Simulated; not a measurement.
**C₃H₄ClF: density, localisation and related maps**

Input

```
crystal:
  periodic: [false, false, false]
  atoms:
    - { symbol: C, position_ang: [-0.4148, 0.7117, 1.1244] }
    - { symbol: C, position_ang: [0.3977, 0.2138, 0.2441] }
    - { symbol: F, position_ang: [1.6694, 0.5728, 0.3516] }
    - { symbol: C, position_ang: [0.1093, -0.7642, -0.816] }
    - { symbol: Cl, position_ang: [0.1677, -0.0413, -2.4391] }
    - { symbol: H, position_ang: [-0.1134, 1.4779, 1.8577] }
    - { symbol: H, position_ang: [-1.4943, 0.5228, 1.0959] }
    - { symbol: H, position_ang: [-0.9506, -1.1244, -0.7023] }
    - { symbol: H, position_ang: [0.7173, -1.6153, -0.7334] }
magnetization:
  spin_polarized: true
basis:
  gaussian: { orbitals: def2-SVP }
hamiltonian:
  xc: pbe
relax:
  f_tol: 0.02
  max_steps: 50
output:
  orbitals: {}
```

Command:

```sh
dft run input.yaml --threads 2 --pin off --max-ram 3072MiB --backend cpu --events-out ev --progress --plain --runs-dir out
```

The fields are those of the run's last geometry, not of the input's.

Level of theory: UKS PBE/def2-SVP.

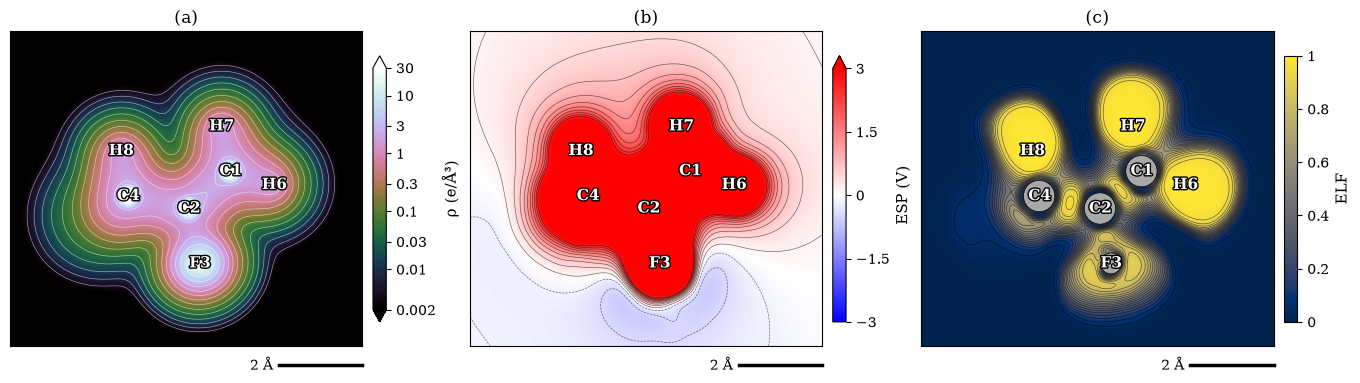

Figure 1. (a) total electron density; (b) electrostatic potential; (c) ELF on the plane of atoms C2, C1 and H6. Grey discs cover the atomic cores in the ELF map.

Question: What do the fields say about this system?

Answer: Atoms in the plane: C, F and H. C–C (1.34 Å): ρ at the midpoint is about 2.2 e/Å³; the ELF peaks at about 0.90 between the atoms (a multiple bond). C–F (1.35 Å): the density is about 2.2 e/Å³ at the midpoint, with its minimum of 1.7 e/Å³ about 0.5 Å from C; the ELF peaks at about 0.85 between the atoms; a shared but strongly polarised pair. C–H (1.10 Å): the density is about 1.9 e/Å³ at the midpoint; the ELF climbs to about 1 towards the hydrogen, as it does in any bond to H; a covalent bond by its length. C–C (1.49 Å): the density is about 1.8 e/Å³ at the midpoint; the ELF peaks at about 0.95 between the atoms, as expected for localised, covalent bonding. The ELF also peaks beside F3, away from the bonds: lone-pair regions. In this plane, outside the dense part of the molecule, the potential is most negative (−0.6 V) near F3.

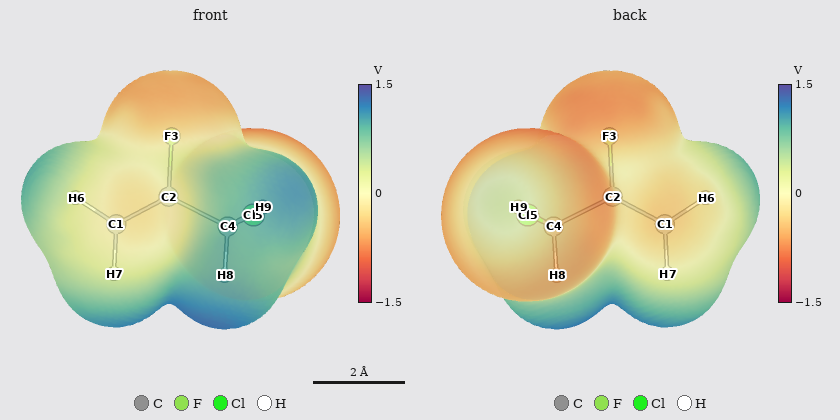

Figure 2. The electrostatic potential painted on the density surface at 0.002 e/bohr³, seen from the front and from behind; the colour scale runs from red (negative) to blue (positive).

Question: Which sites attract a positive test charge, and which a negative one?

Answer: A positive charge is drawn to the negative regions and a negative charge to the positive ones. The most negative region (about −0.8 V) lies over F3 and Cl5, the most positive (about +1.3 V) over H8.

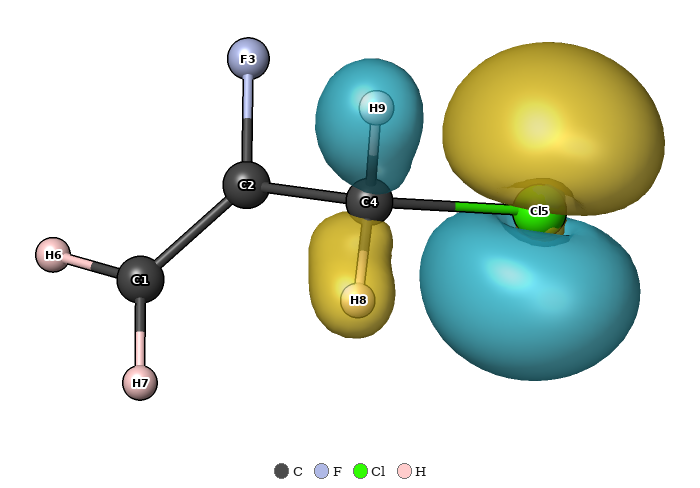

Figure 3. The HOMO−1 at ±0.15 Å⁻³ᐟ² (yellow and cyan are the two phases), seen at a tilt.

Question: Describe this orbital and give its energy.

Answer: It lies mainly on Cl5 (about 85 %) and C4 (about 5 %); largely a lone pair of Cl5. Its energy is −6.90 eV.

Timing: the PBE/def2-SVP relaxation behind this (9 atoms in its input) took 30 s (wall time) on 2 threads of Arm Neoverse N1, with a peak memory of 0.16 GiB. The host was shared with other jobs. The program was a development build.
